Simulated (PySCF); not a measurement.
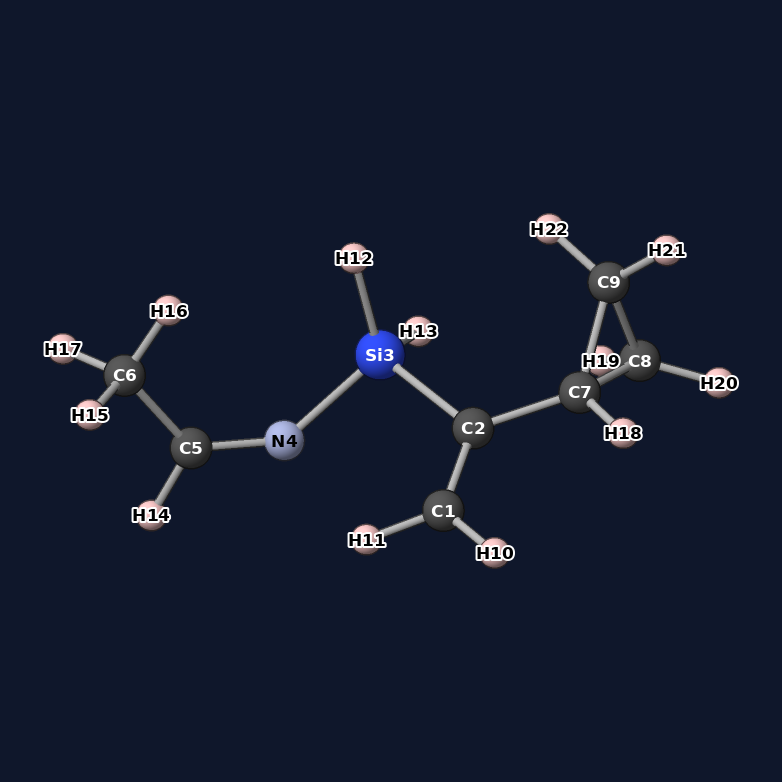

The questions are on isotropic NMR shieldings of the H atoms. Computed geometry: GFN2-xTB optimisation. No frequency run is at hand to confirm it as a minimum. Method: GIAO PBE0/pcSseg-1 NMR shielding, non-relativistic, gas phase (PySCF 2.14.0).

> Which H atom is the most shielded (lowest chemical shift)?

H22 (31.21 ppm).

> Which H atom is the least shielded (highest chemical shift)?

H14 (22.81 ppm).

> How wide is the range of H shifts?

8.40 ppm.

Give the isotropic NMR shieldings of the H atoms atom by atom.

| atom | σ (ppm) |
| --- | --- |
| H10 | 25.43 |
| H11 | 26.51 |
| H12 | 26.24 |
| H13 | 26.65 |
| H14 | 22.81 |
| H15 | 29.67 |
| H16 | 29.67 |
| H17 | 29.67 |
| H18 | 30.02 |
| H19 | 30.94 |
| H20 | 30.93 |
| H21 | 30.94 |
| H22 | 31.21 |

The geometry is semi-empirical. Around Si such bond lengths and angles can be off by a tenth of an ångström or more and by several degrees, and values that hang on the shape move with them.

Cost: the PBE0/pcSseg-1 NMR shielding run behind this (22 atoms in its input) took 2.4 min of wall time on one thread of Intel Xeon at 2.5 GHz, with a peak memory of 1.1 GiB. The host was shared with other jobs.
